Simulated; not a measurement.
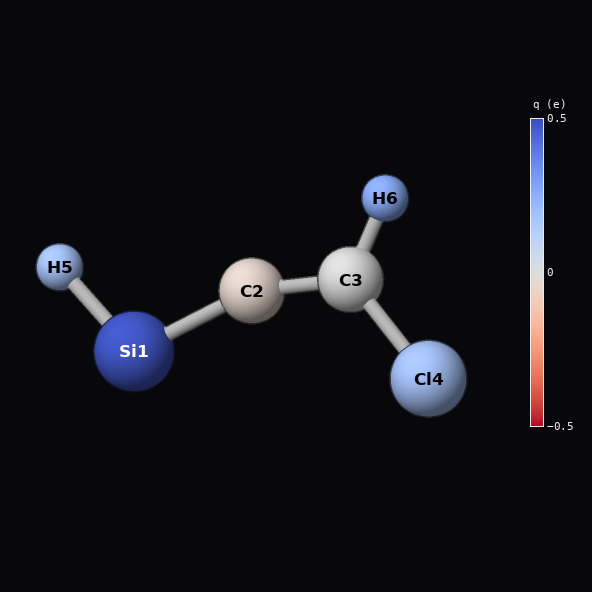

Atoms are coloured by their Mulliken charges. State: charge +1, singlet. The computed structure is the end point of a PBE0-D4/def2-TZVP optimisation. No frequency run is at hand to confirm it as a minimum. Properties computed with RKS PBE0-D4/def2-TZVP.

List the Mulliken charges.

```json
{"atom": "Si1", "value (e)": "0.47"}
{"atom": "C2", "value (e)": "−0.04"}
{"atom": "C3", "value (e)": "0.00"}
{"atom": "Cl4", "value (e)": "0.17"}
{"atom": "H5", "value (e)": "0.16"}
{"atom": "H6", "value (e)": "0.24"}
```

Mulliken values depend strongly on the basis set and can even reverse the polarity of a bond.

Run time: the PBE0-D4/def2-TZVP run behind this (6 atoms in its input) took 24 s of wall time on 2 threads of Arm Neoverse V1. The host was shared with other jobs. The program was a development build.
